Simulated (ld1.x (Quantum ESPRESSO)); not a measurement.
# Pseudopotential generation for Ni: TM, PBE

Aim: build the potential from the settings below, then test how well it stands in for the atom: other configurations, scattering, ghost states and the plane-wave cutoff that it needs.

Method: ld1.x (Quantum ESPRESSO) 7.5, PBE, scalar-relativistic.

### 1 The design

The settings as typed:

```
element                 : nickel (Ni, Z = 28)
type                    : norm-conserving Troullier–Martins (Kleinman–Bylander form)
frozen core             : [Ar]
valence charge          : 10
reference configuration : 3d8 4s2 4p0
partial waves           : 4s (bound): rc 2.00 bohr; 4p (bound, empty): rc 3.00 bohr; 3d (bound): rc 0.95 bohr
local potential         : the d channel
core correction         : not asked for
```

An earlier all-electron run gives the scale for the radii.

All-electron outer shells of the reference configuration (PBE, scalar-relativistic, ld1.x):

```
shell  level (eV)  outermost node (bohr)  outermost maximum (bohr)
   3s     -111.06                   0.30                      0.64
   3p      -71.39                   0.27                      0.65
   3d       -8.87                      –                      0.63
   4s       -5.64                   0.92                      2.24
   4p       -1.22                   1.00                      3.17
```

### 2 Generating the potential

File Ni.in:

```
 &input
   title='Ni', zed=28., rel=1, dft='PBE', iswitch=3,
   config='[Ar] 3d8 4s2 4p0',
   nld=3, rlderiv=3.25, eminld=-3.0, emaxld=5.0, deld=0.02
 /
 &inputp
   pseudotype=2, tm=.true., lloc=2,
   nlcc=.false.,
   file_pseudopw='Ni.UPF', file_wfcaegen='ae.wfc', file_wfcncgen='nc.wfc', file_beta='beta', file_chi='chi'
 /
3
4S  1  0   2.00   0.00  2.00  2.00  0.0
4P  2  1   0.00   0.00  3.00  3.00  0.0
3D  3  2   8.00   0.00  0.95  0.95  0.0
 &test
   configts(1)='3d8 4s2 4p0'
 /
```

Run with:

```bash
$ ld1.x < Ni.in > Ni.out
```

What the program wrote to Ni.out (without the banner and most projector matrices):

```text
     Program LD1 v.7.5
     --------------------------- All-electron run ----------------------------

     Ni
     scalar relativistic calculation

     atomic number is 28.00
     dft =PBE   lsd =0 sic =0 latt =0  beta=0.20 tr2=1.0E-14
     Exchange-correlation= PBE
                           (   1   4   3   4   0   0   0)
     mesh =1195 r(mesh) =  98.77016 a.u. xmin = -7.00 dx = 0.01250
     1 Ry =  13.60569312 eV, c = 137.03599908

     n l     nl                  e(Ry)          e(Ha)          e(eV)
     1 0     1S 1( 2.00)      -603.5861      -301.7930     -8212.2067
     2 0     2S 1( 2.00)       -72.1633       -36.0817      -981.8319
     2 1     2P 1( 6.00)       -62.0831       -31.0415      -844.6830
     3 0     3S 1( 2.00)        -8.1627        -4.0813      -111.0590
     3 1     3P 1( 6.00)        -5.2469        -2.6235       -71.3877
     3 2     3D 1( 8.00)        -0.6522        -0.3261        -8.8739
     4 0     4S 1( 2.00)        -0.4147        -0.2074        -5.6426
     4 1     4P 1( 0.00)        -0.0900        -0.0450        -1.2251

     final scf error:  5.8E-15 reached in  36 iterations

     Etot =   -3041.077413 Ry,   -1520.538706 Ha,  -41375.966038 eV

     Ekin =    3083.311555 Ry,    1541.655777 Ha,   41950.590818 eV
     Encl =   -7298.922555 Ry,   -3649.461277 Ha,  -99306.900411 eV
     Eh   =    1300.991314 Ry,     650.495657 Ha,   17700.888570 eV
     Exc  =    -126.457726 Ry,     -63.228863 Ha,   -1720.545015 eV

     normalization and overlap integrals

     s(1S/1S) =  1.000000  <r> =   0.0541  <r2> =    0.0039  r(max) =   0.0353
     s(2S/2S) =  1.000000  <r> =   0.2449  <r2> =    0.0708  r(max) =   0.2055
     s(2P/2P) =  1.000000  <r> =   0.2153  <r2> =    0.0569  r(max) =   0.1641
     s(3S/3S) =  1.000000  <r> =   0.7400  <r2> =    0.6327  r(max) =   0.6410
     s(3P/3P) =  1.000000  <r> =   0.7785  <r2> =    0.7159  r(max) =   0.6491
     s(3D/3D) =  1.000000  <r> =   1.0109  <r2> =    1.3884  r(max) =   0.6331
     s(4S/4S) =  1.000000  <r> =   2.8073  <r2> =    9.2343  r(max) =   2.2374
     s(4P/4P) =  1.000000  <r> =   4.3854  <r2> =   23.4935  r(max) =   3.1750

     ------------------------ End of All-electron run ------------------------

     --------------------- Generating NC pseudopotential ---------------------

      Generating local pot.: lloc=2, matching radius rcloc =   0.9500

      Wfc   4S  rcut= 1.999  Using Troullier-Martins method

      Wfc   4P  rcut= 2.983  Using Troullier-Martins method

     ------------------- End of pseudopotential generation -------------------

     [... the all-electron block is printed once more ...]


     Computing logarithmic derivative in   3.23512
     Computing logarithmic derivative in   3.23512
     Computing the partial wave expansion
     R is outside the sphere for l=    0 j= 0.00
     R is outside the sphere for l=    1 j= 0.00
       no projector for channel:   2

     ---------------------- Testing the pseudopotential ----------------------

     Ni
     scalar relativistic calculation

     atomic number is 28.00   valence charge is 10.00
     dft =PBE   lsd =0 sic =0 latt =0  beta=0.20 tr2=1.0E-14
     mesh =1195 r(mesh) =  98.77016 xmin = -7.00 dx = 0.01250

     n l     nl             e AE (Ry)        e PS (Ry)    De AE-PS (Ry)
     3 2     3D   1( 8.00)       -0.65222       -0.65221       -0.00001
     1 0     4S   1( 2.00)       -0.41473       -0.41473        0.00000
     2 1     4P   1( 0.00)       -0.09004       -0.09004        0.00000

     eps = 5.5E-16  iter = 34

     Etot =   -3041.077413 Ry,   -1520.538706 Ha,  -41375.966038 eV
     Etotps =   -76.056983 Ry,     -38.028491 Ha,   -1034.807969 eV

     Ekin =     130.536979 Ry,      65.268489 Ha,    1776.046072 eV
     Encl =    -268.614361 Ry,    -134.307180 Ha,   -3654.684563 eV
     Ehrt =      73.762511 Ry,      36.881255 Ha,    1003.590083 eV
     Ecxc =     -12.679052 Ry,      -6.339526 Ha,    -172.507288 eV
     Epseu=       0.936941 Ry,       0.468470 Ha,      12.747727 eV

     ---------------------- End of pseudopotential test ----------------------
```

Run time: 1.7 s. Hardware: 1 thread of Neoverse-V1, shared host. (Generation and the later configuration tests together.)

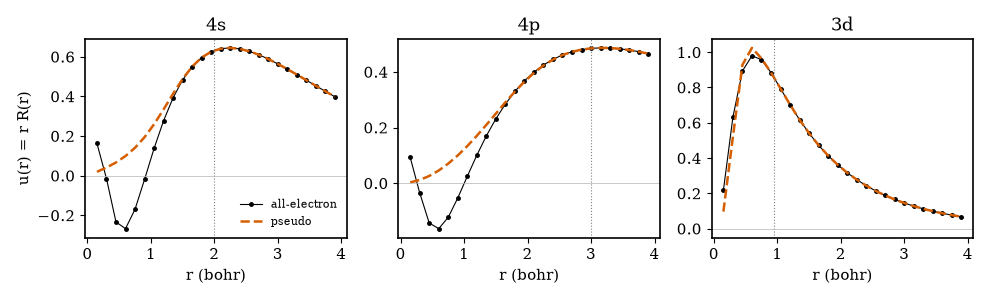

Bound waves of the atom and their pseudo partners (4s, 4p, 3d), with the matching radii dotted. The curves join 26 sampled radii, too few to resolve the innermost nodes.

### 3 Configuration tests

File Ni.test.in:

```
 &input
   title='Ni', zed=28., rel=1, dft='PBE', iswitch=2,
   config='[Ar] 3d8 4s2 4p0'
 /
 &test
   file_pseudo='Ni.UPF', nconf=8,
   configts(1)='3d8 4s2 4p0',
   configts(2)='3d8 4s1 4p0',
   configts(3)='3d8 4s0 4p0',
   configts(4)='3d7 4s0 4p0',
   configts(5)='3d9 4s1 4p0',
   configts(6)='3d9 4s0 4p0',
   configts(7)='3d8 4s1.5 4p0',
   configts(8)='3d6 4s0 4p0'
 /
```

Run with:

```bash
$ ld1.x < Ni.test.in > Ni.test.out
```

Ni.test.out, the pseudopotential blocks, each with the warnings that came before it:

```text
     ---------------------- Testing the pseudopotential ----------------------

     Ni
     scalar relativistic calculation

     atomic number is 28.00   valence charge is 10.00
     dft =PBE   lsd =0 sic =0 latt =0  beta=0.20 tr2=1.0E-14
     mesh =1195 r(mesh) =  98.77016 xmin = -7.00 dx = 0.01250

     n l     nl             e AE (Ry)        e PS (Ry)    De AE-PS (Ry)
     3 2     3D   1( 8.00)       -0.65222       -0.65221       -0.00001
     1 0     4S   1( 2.00)       -0.41473       -0.41473        0.00000
     2 1     4P   1( 0.00)       -0.09004       -0.09004        0.00000

     eps = 1.6E-15  iter = 34

     Etot =   -3041.077413 Ry,   -1520.538706 Ha,  -41375.966038 eV
     Etotps =   -76.056983 Ry,     -38.028491 Ha,   -1034.807969 eV

     Ekin =     130.536979 Ry,      65.268489 Ha,    1776.046072 eV
     Encl =    -268.614361 Ry,    -134.307180 Ha,   -3654.684563 eV
     Ehrt =      73.762511 Ry,      36.881255 Ha,    1003.590083 eV
     Ecxc =     -12.679052 Ry,      -6.339526 Ha,    -172.507288 eV
     Epseu=       0.936941 Ry,       0.468470 Ha,      12.747727 eV

     ---------------------- End of pseudopotential test ----------------------

     ---------------------- Testing the pseudopotential ----------------------

     Ni
     [...]
     n l     nl             e AE (Ry)        e PS (Ry)    De AE-PS (Ry)
     3 2     3D   1( 8.00)       -1.31740       -1.31114       -0.00626  !
     1 0     4S   1( 1.00)       -0.96899       -0.96792       -0.00107
     2 1     4P   1( 0.00)       -0.55731       -0.55705       -0.00025

     eps = 5.3E-15  iter = 35

     Etot =   -3040.392221 Ry,   -1520.196111 Ha,  -41366.643535 eV
     Etotps =   -75.372076 Ry,     -37.686038 Ha,   -1025.489336 eV
     dEtot_ae =       0.685191 Ry
     dEtot_ps =       0.684907 Ry,   Delta E=       0.000284 Ry

     [...]
     ---------------------- End of pseudopotential test ----------------------

     Warning: n=2, l=1 expected 0 nodes, found 1
     ---------------------- Testing the pseudopotential ----------------------

     Ni
     [...]
     n l     nl             e AE (Ry)        e PS (Ry)    De AE-PS (Ry)
     3 2     3D   1( 8.00)       -2.08483       -2.06833       -0.01650  !
     1 0     4S   1( 0.00)       -1.59120       -1.58499       -0.00621  !
     2 1     4P   1( 0.00)       -1.10409       -1.10255       -0.00154

     eps = 2.3E-15  iter = 17

     Etot =   -3039.116953 Ry,   -1519.558476 Ha,  -41349.292622 eV
     Etotps =   -74.099926 Ry,     -37.049963 Ha,   -1008.180852 eV
     dEtot_ae =       1.960460 Ry
     dEtot_ps =       1.957057 Ry,   Delta E=       0.003403 Ry

     [...]
     ---------------------- End of pseudopotential test ----------------------

     Warning: n=1, l=0 expected 0 nodes, found 1
     ---------------------- Testing the pseudopotential ----------------------

     Ni
     [...]
     n l     nl             e AE (Ry)        e PS (Ry)    De AE-PS (Ry)
     3 2     3D   1( 7.00)       -3.45909       -3.46171        0.00262
     1 0     4S   1( 0.00)       -2.46040       -2.46040        0.00000
     2 1     4P   1( 0.00)       -1.87049       -1.87049        0.00000

     eps = 2.1E-15  iter = 12

     Etot =   -3036.363194 Ry,   -1518.181597 Ha,  -41311.825830 eV
     Etotps =   -71.355408 Ry,     -35.677704 Ha,    -970.839783 eV
     dEtot_ae =       4.714218 Ry
     dEtot_ps =       4.701575 Ry,   Delta E=       0.012643 Ry

     [...]
     ---------------------- End of pseudopotential test ----------------------

     ---------------------- Testing the pseudopotential ----------------------

     Ni
     [...]
     n l     nl             e AE (Ry)        e PS (Ry)    De AE-PS (Ry)
     3 2     3D   1( 9.00)       -0.34135       -0.33561       -0.00574  !
     1 0     4S   1( 1.00)       -0.33017       -0.33490        0.00473
     2 1     4P   1( 0.00)       -0.05529       -0.05679        0.00150

     eps = 5.8E-15  iter = 37

     Etot =   -3041.194656 Ry,   -1520.597328 Ha,  -41377.561212 eV
     Etotps =   -76.167720 Ry,     -38.083860 Ha,   -1036.314628 eV
     dEtot_ae =      -0.117243 Ry
     dEtot_ps =      -0.110737 Ry,   Delta E=      -0.006506 Ry

     [...]
     ---------------------- End of pseudopotential test ----------------------

     ---------------------- Testing the pseudopotential ----------------------

     Ni
     [...]
     n l     nl             e AE (Ry)        e PS (Ry)    De AE-PS (Ry)
     3 2     3D   1( 9.00)       -0.95276       -0.94102       -0.01174  !
     1 0     4S   1( 0.00)       -0.84752       -0.85301        0.00549  !
     2 1     4P   1( 0.00)       -0.47532       -0.47944        0.00412

     eps = 9.7E-15  iter = 16

     Etot =   -3040.613026 Ry,   -1520.306513 Ha,  -41369.647736 eV
     Etotps =   -75.580544 Ry,     -37.790272 Ha,   -1028.325691 eV
     dEtot_ae =       0.464387 Ry
     dEtot_ps =       0.476439 Ry,   Delta E=      -0.012052 Ry

     [...]
     ---------------------- End of pseudopotential test ----------------------

     ---------------------- Testing the pseudopotential ----------------------

     Ni
     [...]
     n l     nl             e AE (Ry)        e PS (Ry)    De AE-PS (Ry)
     3 2     3D   1( 8.00)       -0.97032       -0.96765       -0.00266
     1 0     4S   1( 1.50)       -0.68198       -0.68172       -0.00026
     2 1     4P   1( 0.00)       -0.31049       -0.31048       -0.00001

     eps = 5.3E-16  iter = 33

     Etot =   -3040.804182 Ry,   -1520.402091 Ha,  -41372.248545 eV
     Etotps =   -75.783775 Ry,     -37.891887 Ha,   -1031.090783 eV
     dEtot_ae =       0.273231 Ry
     dEtot_ps =       0.273208 Ry,   Delta E=       0.000023 Ry

     [...]
     ---------------------- End of pseudopotential test ----------------------

     ---------------------- Testing the pseudopotential ----------------------

     Ni
     [...]
     n l     nl             e AE (Ry)        e PS (Ry)    De AE-PS (Ry)
     3 2     3D   1( 6.00)       -5.03277       -5.08556        0.05279  !
     1 0     4S   1( 0.00)       -3.43415       -3.43415        0.00000
     2 1     4P   1( 0.00)       -2.75178       -2.75178        0.00000

     eps = 8.5E-15  iter = 15

     Etot =   -3032.132874 Ry,   -1516.066437 Ha,  -41254.269391 eV
     Etotps =   -67.099719 Ry,     -33.549859 Ha,    -912.938182 eV
     dEtot_ae =       8.944539 Ry
     dEtot_ps =       8.957264 Ry,   Delta E=      -0.012726 Ry

     [...]
     ---------------------- End of pseudopotential test ----------------------
```

Excitation and ionisation energies from 3d8 4s2 4p0, with the error of the potential. A star marks tests that logged a warning.

| valence configuration | charge | ΔE all-electron (eV) | error AE − PS (meV) |
| --- | --- | --- | --- |
| 3d8 4s1 4p0 | +1 | 9.322 | +3.9 |
| 3d8 4s0 4p0 * | +2 | 26.673 | +46 |
| 3d7 4s0 4p0 * | +3 | 64.140 | +172 |
| 3d9 4s1 4p0 | 0 | -1.595 | -89 |
| 3d9 4s0 4p0 | +1 | 6.318 | -164 |
| 3d8 4s1.5 4p0 | +0.5 | 3.717 | +0.3 |
| 3d6 4s0 4p0 | +4 | 121.697 | -173 |

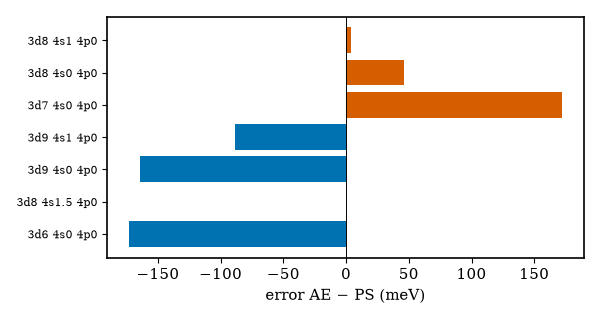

Error of the potential in each test configuration.

### 4 Logarithmic derivatives

Taken from the files of the generation run. The phase is arctan(r·u′/u) with u = r·R, unwrapped, with energies in Ry. A pole is an energy at which the radial function vanishes at the test radius. The pseudo phase is shifted by a multiple of π to meet the all-electron one at the reference energy. Levels narrower than the energy grid can be missing from the poles. The last column is the largest difference on the grid between −1 and +1 Ry.

```tsv
channel	radius (bohr)	reference (Ry)	poles AE	poles PS	window around the reference with phases within 0.05 rad (Ry)	largest difference near zero (rad)
s	3.23	-0.41	0.23, 4.88	0.21, 2.15	below 1.1	0.022
p	3.23	-0.09	1.00	0.97, 4.50	below 1.9	0.006
d	3.23	-0.65	-0.62, 2.41	-0.62, 2.42	below 4.2	0.007
```

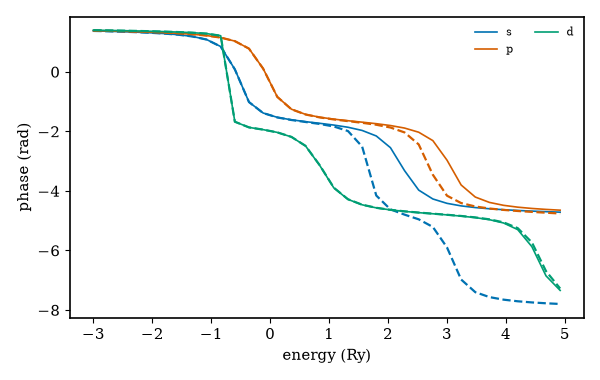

All-electron (solid) and pseudo (dashed) phases against energy.

### 5 Cutoff and ghost test in a Bessel basis

A separate test, outside the generator: the pseudo-atom's Hamiltonian at the reference potential is diagonalised in spherical Bessel functions j_l(qr) that vanish at 20 bohr, with q² up to the cutoff.

All-electron valence levels (Ry): 4s -0.4147, 4p -0.0900, 3d -0.6522. The lowest levels of each channel (Ry) by cutoff; the last column sums, over occupied levels, occupation times the distance from the level at 400 Ry. A positive value at high cutoff is not a bound level.

| cutoff (Ry) | s #1 | s #2 | p #1 | p #2 | d #1 | f #1 | Σ f·Δε (mRy) |
| --- | --- | --- | --- | --- | --- | --- | --- |
| 8 | -2.5529 | -0.4094 | -0.0898 | 0.0492 | 0.0620 | 0.1130 | 5723.7 |
| 15 | -10.6962 | -0.4116 | -0.0900 | 0.0492 | 0.0617 | 0.1130 | 5717.1 |
| 25 | -20.6805 | -0.4142 | -1.1120 | -0.0900 | 0.0613 | 0.1130 | 5708.9 |
| 40 | -29.1627 | -0.4147 | -5.4481 | -0.0900 | 0.0606 | 0.1130 | 5702.2 |
| 55 | -32.8580 | -0.4147 | -9.0308 | -0.0900 | 0.0589 | 0.1130 | 5688.5 |
| 90 | -35.9180 | -0.4147 | -13.3549 | -0.0900 | -0.1212 | 0.1130 | 4247.7 |
| 120 | -36.4773 | -0.4147 | -14.6903 | -0.0900 | -0.4161 | 0.1130 | 1888.6 |
| 180 | -36.6059 | -0.4147 | -15.1422 | -0.0900 | -0.6365 | 0.1130 | 125.4 |
| 230 | -36.6071 | -0.4147 | -15.1618 | -0.0900 | -0.6516 | 0.1130 | 4.8 |
| 260 | -36.6092 | -0.4147 | -15.1619 | -0.0900 | -0.6520 | 0.1130 | 1.4 |
| 400 | -36.6126 | -0.4147 | -15.1642 | -0.0900 | -0.6522 | 0.1130 | 0.0 |

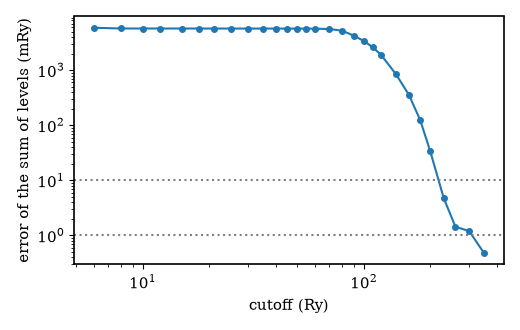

Occupation-weighted error of the valence levels against the cutoff; the dotted lines mark 10 and 1 mRy.

The sum stays within 10 mRy from 230 Ry and within 1 mRy only somewhere over 300 Ry. The sum leaves out empty levels, which can need more. Ghost test: ghost states, bound below the all-electron valence or empty levels of the same l: s at -498.1 eV, p at -206.3 eV.

### 6 What came out

| quantity | value |
| --- | --- |
| cutoffs for 10 and 1 mRy, occupied levels | 230 Ry and over 300 Ry |
| bound ghosts | s at -498.14 eV, p at -206.32 eV |
| largest test error (AE − PS) | -173 meV, for 3d6 4s0 4p0 |
| largest phase difference near zero energy, channels read | 0.022 rad |

What this shows: A bound ghost (s, p) makes it unfit for use: electrons can fall into a state that the atom doesn't have. The worst unpolarised test, 3d6 4s0 4p0, is off by 173 meV on 121.7 eV; by total energies transferability rates as fair for so large an energy. That test lies far up in energy; among those under 40 eV, nearer to bonding, the largest error is 164 meV. The potential is very hard: the looser tolerance needs 230 Ry. The tighter tolerance needs over 300 Ry, and converged work needs a cutoff nearer that. The slowest occupied level is 3d: taken alone it needs 230 Ry to come within 1 mRy, against 25 Ry for 4s. Near zero energy the phases of the channels with partial waves agree within 0.022 rad.
